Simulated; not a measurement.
A series of calculations on CH$_{8}$N$_{2}$O$_{2}$Si

**1. Relaxation**

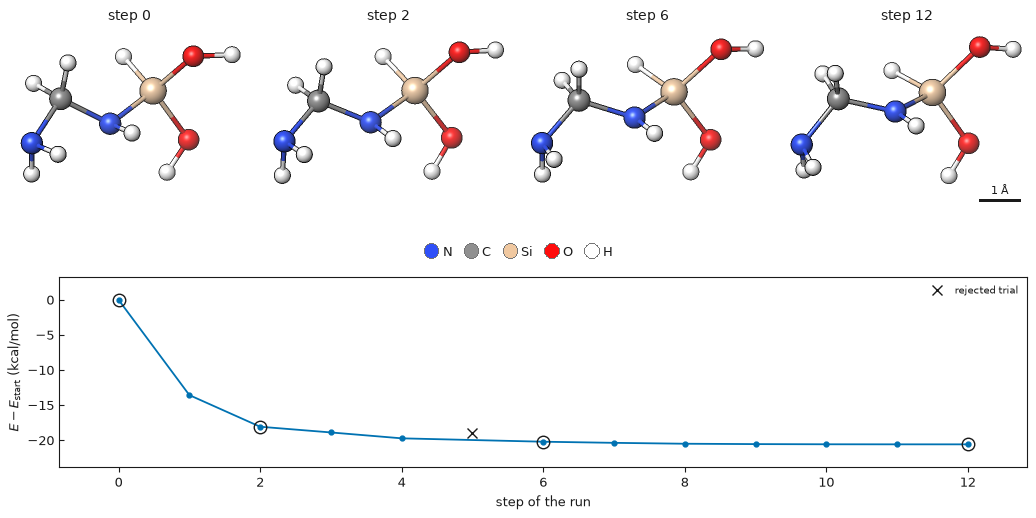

Frames of a relaxation of CH₈N₂O₂Si, marked on the history of the run. The picture is a ball-and-stick view, seen at a tilt.

The run was meant to prepare an end point of a later path (torsion) calculation, from a guessed geometry; whether the relaxed structure still is that end point isn't judged here.

Computed with RKS B3LYP/def2-SVP.

Input file:
```yaml
crystal:
  periodic: [false, false, false]
  atoms:
    - { symbol: "N", position_ang: [1.5403, -1.782, 0.9069] }
    - { symbol: C, position_ang: [0.6718, -0.5805, 1.1317] }
    - { symbol: "N", position_ang: [0.0678, -0.2915, -0.1653] }
    - { symbol: Si, position_ang: [-0.9991, 0.9069, -0.381] }
    - { symbol: O, position_ang: [-0.233, 2.2851, -0.5879] }
    - { symbol: O, position_ang: [-1.7833, 0.5083, -1.8012] }
    - { symbol: H, position_ang: [0.9254, -2.4177, 0.432] }
    - { symbol: H, position_ang: [2.2531, -1.4824, 0.216] }
    - { symbol: H, position_ang: [1.2905, 0.2652, 1.5566] }
    - { symbol: H, position_ang: [-0.0823, -0.8198, 1.9071] }
    - { symbol: H, position_ang: [0.8496, -0.0237, -0.7478] }
    - { symbol: H, position_ang: [-2.0087, 0.9476, 0.7563] }
    - { symbol: H, position_ang: [-0.6506, 2.908, -1.2629] }
    - { symbol: H, position_ang: [-1.8544, -0.4526, -1.9317] }
basis:
  gaussian: { orbitals: def2-SVP }
hamiltonian:
  xc: b3lyp
relax:
  f_tol: 0.015
  max_steps: 40
output:
  orbitals: {}
```

Launched with:
```bash
dft run input.yaml --threads 2 --pin off --max-ram 3072MiB --backend cpu --events-out ev --progress --plain --runs-dir out
```

> Describe the path.

The largest moves after the best rigid fit, 0.69 Å, are those of H8 and H13. By element the largest moves are H 0.69 Å, N 0.61 Å, O 0.58 Å, C 0.25 Å, Si 0.08 Å. Among the contacts that change: N3–Si4 1.619 → 1.720 Å, Si4–O5 1.590 → 1.662 Å, N1–C2 1.499 → 1.450 Å, O5–H13 1.009 → 0.965 Å. Bond angles that change, for instance: Si4–N3–H11 103.7° → 117.7°, N1–C2–N3 105.4° → 116.9°, C2–N3–H11 104.1° → 113.7°. Among other motions, groups turn about Si4–O6 by about 25°. Over 11 accepted moves (12 points after the start) the energy falls by 20.6 kcal/mol. The largest force component goes from 4.8 to 0.013 eV/Å. The line search rejected the trial step at point 5 of the run, counted from 0. Cost: 53 s on 2 threads of Arm Neoverse V1 (shared host), peak memory 0.32 GiB. From step 0 to 2: H8 moves most (0.33 Å), energy −18.1 kcal/mol. From step 2 to 6: N and H atoms move most (0.31 Å), energy −2.13 kcal/mol. From step 6 to 12: H atoms move most (0.31 Å), energy −0.38 kcal/mol.

**2. Relaxation**

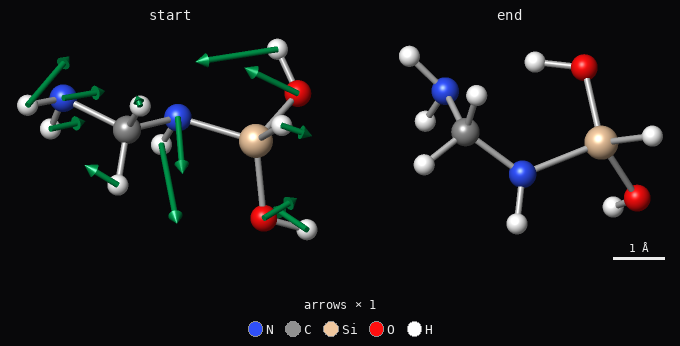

The structure of CH₈N₂O₂Si before (left) and after (right) a relaxation, at one scale. The green arrows give the displacements, at their true length.

A ball-and-stick model, seen from a free direction.

The run was meant to prepare an end point of a later path (torsion) calculation, from a guessed geometry; whether the relaxed structure still is that end point isn't judged here.

Level of theory: RKS B3LYP/def2-SVP.

Input
```yaml
crystal:
  periodic: [false, false, false]
  atoms:
    - { symbol: "N", position_ang: [1.5403, -1.782, 0.9069] }
    - { symbol: C, position_ang: [0.6718, -0.5805, 1.1317] }
    - { symbol: "N", position_ang: [-0.29994, -0.9889, 2.14139] }
    - { symbol: Si, position_ang: [-1.41482, 0.02319, 2.7361] }
    - { symbol: O, position_ang: [-2.66736, 0.08648, 1.7582] }
    - { symbol: O, position_ang: [-1.88864, -0.68557, 4.17276] }
    - { symbol: H, position_ang: [0.9254, -2.4177, 0.432] }
    - { symbol: H, position_ang: [2.2531, -1.4824, 0.216] }
    - { symbol: H, position_ang: [0.21476, -0.24957, 0.15184] }
    - { symbol: H, position_ang: [1.30411, 0.26441, 1.46857] }
    - { symbol: H, position_ang: [-0.84697, -1.70478, 1.68258] }
    - { symbol: H, position_ang: [-0.81061, 1.3892, 3.0248] }
    - { symbol: H, position_ang: [-3.56369, 0.15121, 2.21691] }
    - { symbol: H, position_ang: [-1.16873, -1.17924, 4.60105] }
basis:
  gaussian: { orbitals: def2-SVP }
hamiltonian:
  xc: b3lyp
relax:
  f_tol: 0.015
  max_steps: 40
```

Command:
```bash
dft run input.yaml --threads 2 --pin off --max-ram 3072MiB --backend cpu --events-out ev --progress --plain --runs-dir out
```

**Summarise the run.**

The atom that moves furthest after the best rigid fit is H11 (2.38 Å). By element the largest moves are H 2.38 Å, N 1.35 Å, O 1.30 Å, Si 0.14 Å, C 0.08 Å. Near-neighbour distances that change, for instance: N3–Si4 1.619 → 1.749 Å, Si4–O5 1.590 → 1.664 Å, O5–H13 1.009 → 0.965 Å, Si4–H12 1.521 → 1.481 Å. Among the angles between lasting bonds that change: Si4–N3–H11 103.7° → 120.4°, C2–N3–H11 104.1° → 114.9°, O5–Si4–H12 113.2° → 102.5°. Among other motions, groups turn about Si4–O5 by about 80°, Si4–O6 by about 45°. Over 31 accepted moves (34 points after the start) the energy falls by 1.134 eV. The largest force component goes from 4.1 to 0.012 eV/Å. The line search rejected the trial steps at points 29, 30, 33 of the run, counted from 0. The run took 2.4 min on 2 threads of Arm Neoverse V1, on a shared host, peak memory 0.32 GiB.

**3. Path**

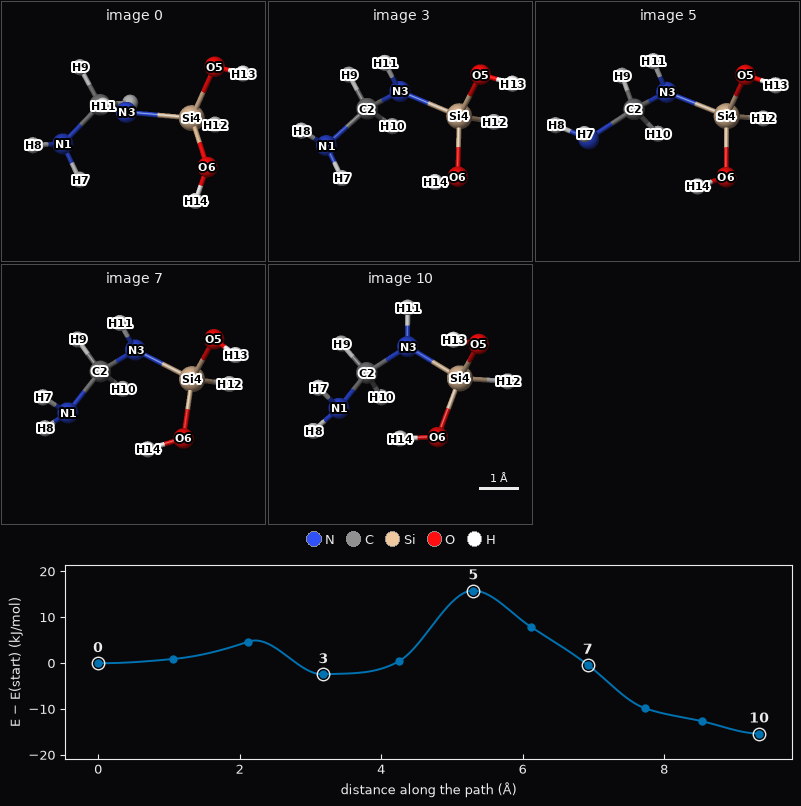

NEB run on CH8N2O2Si. Images are numbered from 0 (start) to 10 (end). Style: ball-and-stick. Shown at a tilt.

The calculation used RKS B3LYP/def2-SVP. Settings: 9 movable images; climbing image; force threshold 0.05 eV/Å; iteration limit 38; starting path through a guess of the saddle point.

> Describe the mechanism and the energy profile.

Relative to the start the highest point is image 5 at +15.8 kJ/mol and the end lies at −15.3 kJ/mol, but the profile dips to −2.4 kJ/mol at image 3 on the way, so the process runs in steps. The path has more than one stage, and so few images may leave a stage unresolved. No bond forms or breaks between the ends. Among the angles between lasting bonds that change up to the highest image: O6–Si4–H12 111.6° → 102.5°, O5–Si4–O6 103.0° → 111.9°. The band converged in 22 iterations. The largest component of the band force went from 28 to 0.041 eV/Å. The climbing image converged on the top of the path. Its vibrational analysis gives 2 imaginary modes over 30i cm⁻¹, so it isn't confirmed as a transition state.

Cost: 12 min on 2 threads of Arm Neoverse V1, with other jobs on the host, peak memory 0.34 GiB.
